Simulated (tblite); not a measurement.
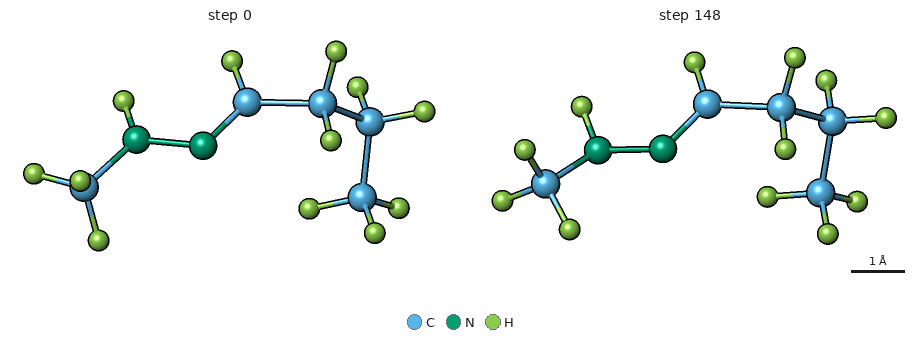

The structure of C$_{5}$H$_{12}$N$_{2}$ before (left) and after (right) a relaxation, at one scale.

Style: ball-and-stick. Shown at a tilt.

Theory: GFN2-xTB geometry optimisation, gas phase in tblite. 

What changed between the two?

Answer. The largest move after the best rigid fit is that of an H atom, 0.87 Å. Largest moves by element: H 0.87 Å, N 0.30 Å, C 0.15 Å. Among the contacts that change: C–N 1.282 → 1.265 Å, C–H 1.104 → 1.088 Å, N–N 1.352 → 1.339 Å, C–C 1.516 → 1.523 Å. Among the angles between lasting bonds that change: C–N–H 121.1° → 115.4°, C–N–N 116.0° → 121.4°, N–C–H 109.1° → 113.1°. After 148 geometry steps the energy has fallen by 15.0 kJ/mol.
